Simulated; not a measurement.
**C$_{2}$H$_{6}$ClGaO (SMILES [CH3][Ga]([Cl])[CH2]O): density, localisation and related maps**

```xyz
11

C     2.7086   -0.3221    1.5088
C    -0.5539    0.5634    0.0251
Cl    0.0090   -2.5194    1.1293
Ga    0.8782   -0.5215    0.8625
O    -1.4812   -0.2294   -0.6618
H     3.0610    0.7177    1.4569
H     2.7711   -0.6754    2.5493
H     3.3760   -0.9544    0.9026
H    -0.1055    1.2779   -0.6863
H    -1.0240    1.1869    0.8170
H    -1.5964   -1.0525   -0.1681
```

Geometry: PBE0-D3(BJ)/def2-SVP.

These are results of an electronic-structure code, isolated molecule in a Gaussian basis; Kohn-Sham density functional theory, functional PBE0, not measurements.

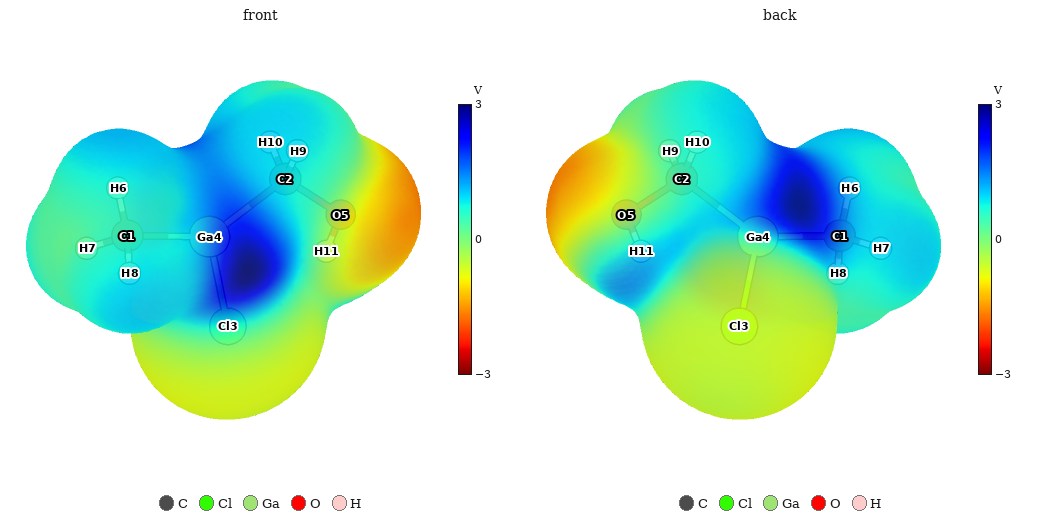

Figure 1. The electrostatic potential painted on the density surface at 0.002 e/bohr³, seen from the front and from behind; the colour scale runs from red (negative) to blue (positive).

Question: Which sites attract a positive test charge, and which a negative one?

Answer: A positive charge is drawn to the negative regions and a negative charge to the positive ones. The most negative region (about −1.6 V) lies over O5, the most positive (about +2.9 V) over Ga4. O5 is a likely acceptor of a hydrogen bond.

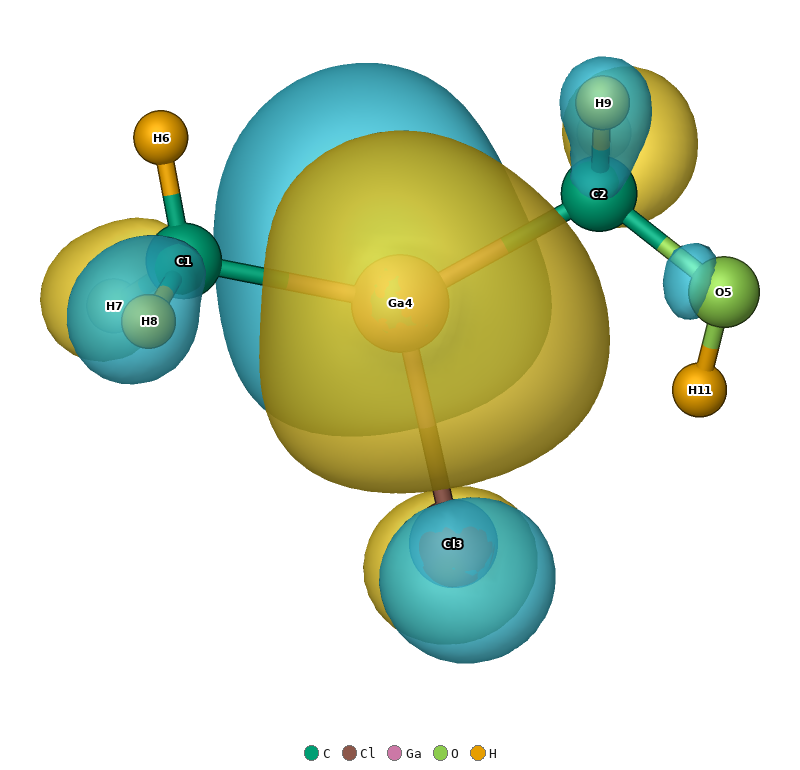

Figure 2. The LUMO at ±0.08 Å⁻³ᐟ² (yellow and cyan are the two phases), seen across its widest extent.

Question: What is the character of this orbital?

Answer: It lies mainly on Ga4 (about 70 %), Cl3 (about 10 %), C1 (about 5 %) and C2 (about 5 %). Its energy is −1.23 eV.

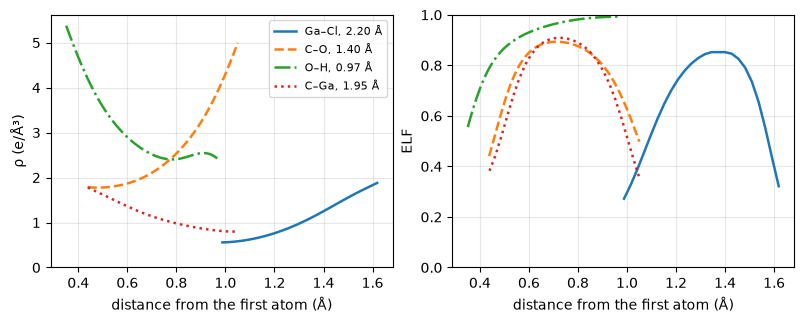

Figure 3. Total electron density and ELF along straight lines between neighbouring atoms. The curves leave out the atomic cores.

Question: Compare the contacts.

Answer: Ga–Cl (2.20 Å): the density is about 0.62 e/Å³ at the midpoint; the ELF peaks at about 0.85 in the valence shell of Cl, 0.9 Å from its nucleus, and is about 0.50 at the midpoint.
C–O (1.40 Å): ρ at the midpoint is about 2.1 e/Å³, with its minimum of 1.8 e/Å³ about 0.5 Å from C; the ELF peaks at about 0.90 between the atoms; a shared but strongly polarised pair.
O–H (0.97 Å): the density is about 3.7 e/Å³ at the midpoint; the ELF climbs to about 1 towards the hydrogen, as it does in any bond to H: an ordinary covalent bond to hydrogen.
C–Ga (1.95 Å): the density is about 0.82 e/Å³ at the midpoint; the ELF peaks at about 0.90 in the valence shell of C, 0.7 Å from its nucleus, and is about 0.60 at the midpoint.

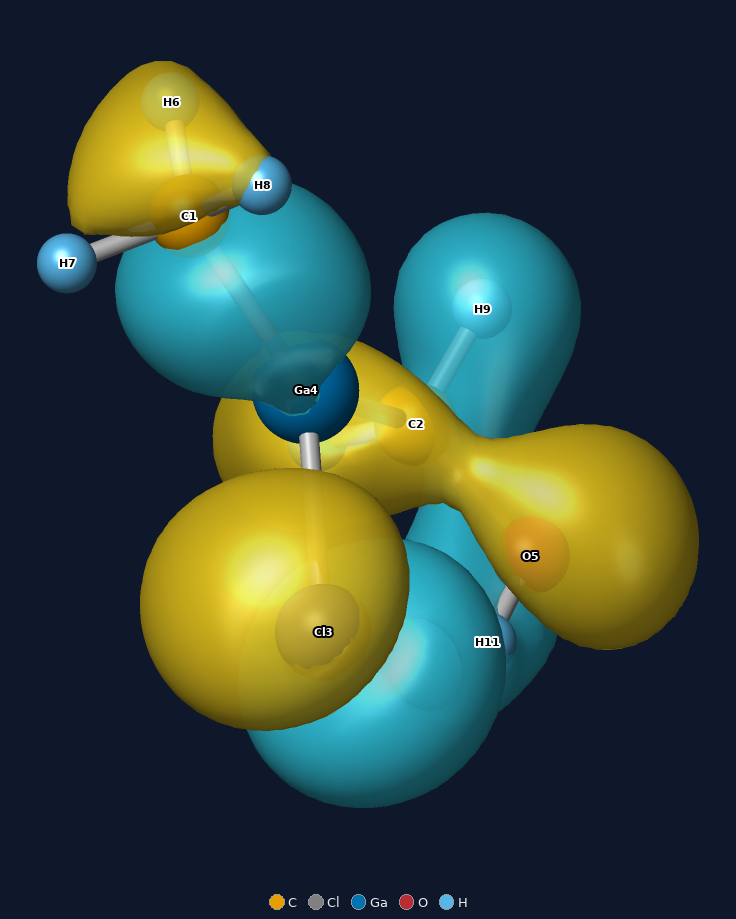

Figure 4. The HOMO−1 at ±0.08 Å⁻³ᐟ² (yellow and cyan are the two phases), seen at an oblique angle.

Question: What is the character of this orbital?

Answer: It lies mainly on Cl3 (about 30 %), O5 (about 30 %), C2 (about 10 %), C1 (about 10 %) and Ga4 (about 5 %). Its energy is −8.67 eV.

Timing: the run behind this (11 atoms in its input) took 7.2 s of wall time on 2 threads of Intel Xeon Platinum 8488C (Sapphire Rapids). Command: `dft run input.yaml --threads 2 --pin off --max-ram 5220MiB --events-out events.jsonl --progress --plain --runs-dir runs`. The host was shared, and the program was a development build.
